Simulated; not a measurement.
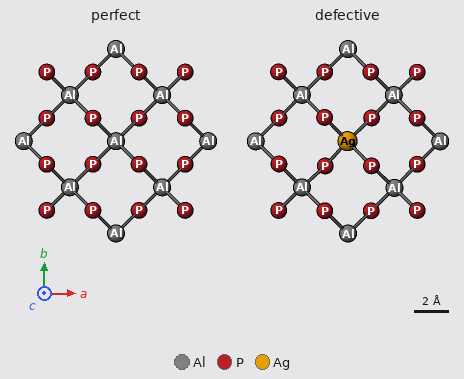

Left: perfect AlP. Right: the same region with one point defect, after relaxing the atoms in a supercell of 64 sites. Style: ball-and-stick. Shown: the atoms within 6.0 Å of one point, in a slice 3.4 Å thick across the line of sight, along the c axis.

Method: DFT, PBEsol, PAW, plane waves. Settings: plane-wave cutoff 420 eV; k-point mesh 1 × 1 × 1; mesh shifted by (0.25, 0.25, 0.25); collinear spin. Fermi-Dirac smearing of 0.01 eV. A uniform background neutralises the charged cell. The axes drawn are those of the host's conventional cell.

Question: Which defect is it?

Answer: An aluminium atom is replaced by silver.

The charge state of the cell is +1.

Question: How does the lattice respond?

Answer: In the host the Al atom has 4 P at 2.37 Å; the Ag atom ends with 4 P at 2.40 to 2.45 Å. Of the host's atoms, a phosphorus atom moves furthest from its site, by 0.12 Å. The cell's net moment is 1.00 μB.

Limits of the set-up: the cell is charged, on a uniform background, and energies carry no finite-size correction.

A run of the PBEsol relaxation behind this (64 atoms in its input) took 4 s on one NVIDIA GB200 GPU, with 8 threads of Arm Neoverse V2. The machine was shared, so the time is rough. The program was a development build.
